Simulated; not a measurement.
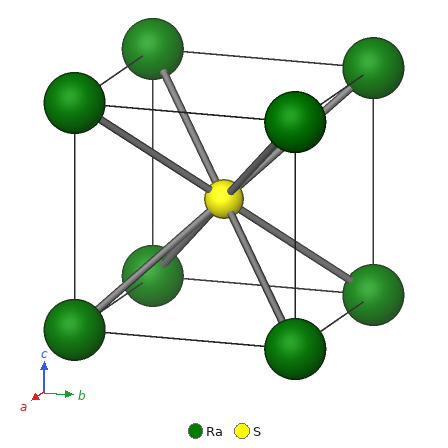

System: a slab cut from RaS (slab content Ra₄S₄), space group Pm-3m (No. 221) (cell built by us, not taken from a database). The picture shows the bulk cell.

Starting cell:
```
CELL_PARAMETERS angstrom
3.87050 0.00000 0.00000
0.00000 3.87050 0.00000
0.00000 0.00000 3.87050
ATOMIC_POSITIONS crystal
Ra 0.00000 0.00000 0.00000
S 0.50000 0.50000 0.50000
```

One of the inputs:
```
crystal:
  lattice:
    - [3.8705007227, 0.0, 0.0]
    - [0.0, 5.4737146152, 0.0]
    - [0.0, 0.0, 23.2105719228]
  atoms:
    - { symbol: Ra, position: [0.0, 0.5, 0.3231286168] }
    - { symbol: S, position: [0.5, 0.0, 0.3231286168] }
    - { symbol: Ra, position: [0.0, 0.0, 0.4410428723] }
    - { symbol: S, position: [0.5, 0.5, 0.4410428723] }
    - { symbol: Ra, position: [0.0, 0.5, 0.5589571277] }
    - { symbol: S, position: [0.5, 0.0, 0.5589571277] }
    - { symbol: Ra, position: [0.0, 0.0, 0.6768713832] }
    - { symbol: S, position: [0.5, 0.5, 0.6768713832] }
basis:
  ecutwfc: 600
  ecutrho_ratio: 5
kpoints:
  mp_grid: { grid: [7, 5, 1] }
hamiltonian:
  xc: pbesol
scf:
  occupations: { method: gaussian, width: 0.05 }
output:
  forces: true
  eigenvalues: true
  write_density: true
  write_potential: true
  elf: true
  volumetric_format: npy
relax:
  adjacent_minimum: "off"
  f_tol: 0.02
  max_steps: 60
efield:
  axis: 3
  dipole_correction: true
  ramp_width: 0.04
```

Launched with:
```bash
dft run input.yaml --threads 2 --pin off --max-ram 4096MiB --backend cpu --events-out ev --progress --plain --runs-dir out
```

How it was computed, with an electronic-structure code: spacing and rumpling of the atomic planes of a slab cut from the relaxed bulk cell along the Miller plane (conventional indices), bottom to top, after all atoms relax, plane waves with PAW datasets, Γ-centred k mesh. Level: PBEsol, no spin polarisation.

```
                               setting             value
space group in which the indices count               221
                        Miller index h                 1
                        Miller index k                 1
                        Miller index l                 0
                             top plane               RaS
                          bottom plane               RaS
                                planes                 4
                          surface cell            (1, 1)
                 slab thickness as cut            8.21 Å
                                vacuum              15 Å
                          surface area          21.19 Å²
                             surface a           3.871 Å
                             surface b           5.474 Å
                         surface angle              90 °
                            slab atoms                 8
                           wave cutoff            600 eV
                                k mesh             7×5×1
                           occupations          Gaussian
                        smearing width           0.05 eV
                              boundary  dipole corrected
```

Predict the spacing change of each pair of planes. The cases: 1–2; 2–3; 3–4.

3–4 gives −0.100 Å, 1–2 −0.099 Å and 2–3 0.060 Å. The spacing to next, in Å, is 2.637 for 1–2, 2.797 for 2–3 and 2.637 for 3–4.

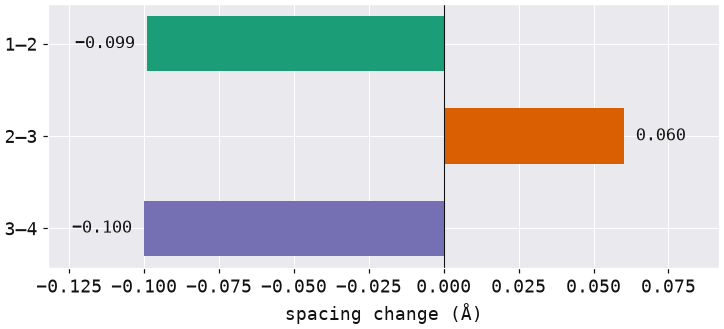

Note: an odd k mesh misses midpoints of the zone edge, so gap and band edges can be off; no spin-orbit coupling, which matters for these elements; xc potential rough in thin density.

Wall-clock times: PBEsol single point (3 runs, 2 to 8 atoms), 2.8 to 73 s each; PBEsol relaxation (8 atoms), 4 min. They ran on 2 threads of Arm Neoverse V1. The times give a sense of scale, and aren't a controlled comparison. The hosts were shared with other jobs. The program was a development build.
